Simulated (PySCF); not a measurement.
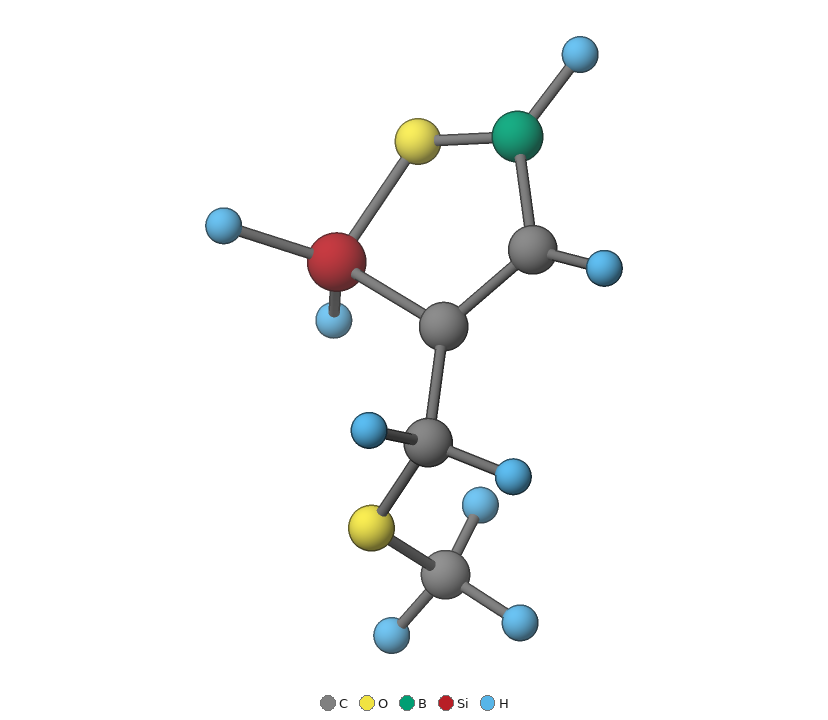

The computed structure is the end point of a GFN2-xTB optimisation. No frequency run is at hand to confirm it as a minimum. Properties computed with CAM-B3LYP/def2-SVPD, gas phase (PySCF 2.14.0). Excitations: vertical, linear response.

> Estimate the mean static polarisability.

89.0 bohr³.

> Estimate the LUMO energy (Kohn–Sham orbital).

−0.42 eV.

> Give the dipole moment at this level.

1.74 D.

> Estimate the lowest vertical singlet excitation.

5.38 eV.

The geometry is semi-empirical. Around B, Si such bond lengths and angles can be off by a tenth of an ångström or more and by several degrees, and values that hang on the shape move with them.

Cost: the TDDFT CAM-B3LYP/def2-SVPD run behind this (17 atoms in its input) took 1.8 min on one thread of Intel Xeon at 2.7 GHz, with a peak memory of 1.1 GiB. The host was shared with other jobs.
